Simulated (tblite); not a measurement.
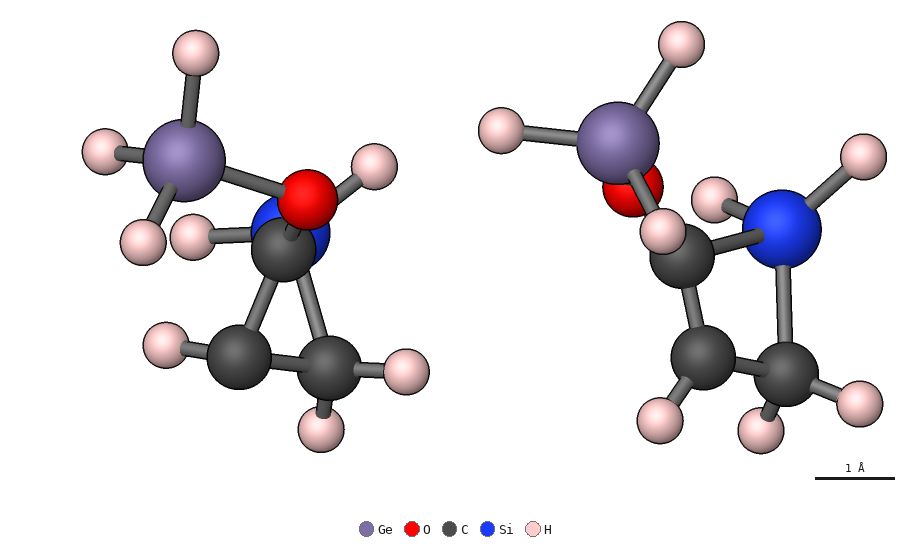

Two geometries of C₃H₈GeOSi (charge +1, multiplicity 2), drawn at one scale. One is the start of a relaxation, the other its converged end. A ball-and-stick model, seen from a free direction.

Method: tblite, GFN2-xTB geometry optimisation, gas phase. 

Question: Which one is relaxed?

Answer: The right one is the relaxed one. After 135 geometry steps the energy has fallen by 308.1 kJ/mol. The largest move after the best rigid fit is that of the O atom, 1.85 Å. By element the largest moves are O 1.85 Å, H 1.59 Å, C 0.80 Å, Si 0.49 Å, Ge 0.41 Å. Near-neighbour distances that change, for instance: C–Si 1.842 → 2.120 Å, C–C 1.507 → 1.323 Å, C–Si 2.313 → 2.470 Å, C–O 1.348 → 1.267 Å. Among the angles between lasting bonds that change: Ge–O–C 106.5° → 138.8°, C–C–C 85.4° → 109.4°, C–C–H 106.7° → 125.9°. Groups turn about C–O by about 125°, Ge–O by about 110°.

Cost: the GFN2-xTB geometry optimisation behind this (14 atoms in its input) needed 0.97 s (wall time) on one thread of Arm Neoverse V1, with a peak memory of 0.18 GiB. The host was shared with other jobs, which can slow a run.
